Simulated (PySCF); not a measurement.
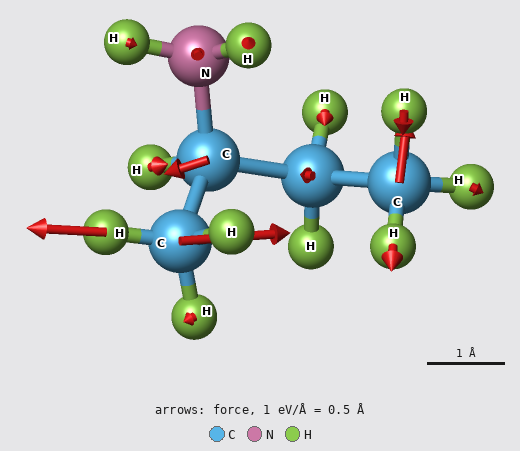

Starting geometry of C4H11N with the computed forces as red arrows. A ball-and-stick model, seen at a tilt.

The start comes from GFN2-xTB. Its atoms were then displaced at random by about 0.01 Å.

These are results of PBE0-D3(BJ)/def2-TZVP geometry optimisation, gas phase (PySCF), not measurements. 

Is this structure relaxed? If not, where do the atoms go?

It isn't relaxed: the largest force vector, on a C atom, is 3.14 eV/Å. The final displacements have little in common with the starting forces (cosine between the two patterns 0.12). The atom that moves furthest after the best rigid fit is an H atom (0.24 Å). By element the largest moves are H 0.24 Å, C 0.12 Å, N 0.09 Å. Near-neighbour distances that change, for instance: C–H 1.035 → 1.093 Å, C–H 1.066 → 1.093 Å, C–C 1.550 → 1.525 Å, C–H 1.117 → 1.093 Å. Bond angles that change, for instance: H–C–H 112.6° → 107.9°, C–C–H 108.2° → 111.2°, C–C–H 108.7° → 111.6°. The energy falls by 3.54 kcal/mol in 7 geometry steps.

The PBE0-D3(BJ)/def2-TZVP geometry optimisation behind this (16 atoms in its input) took 3 min on one thread of Arm Neoverse V1, with a peak memory of 1.1 GiB. The host was shared, so the time is rough.
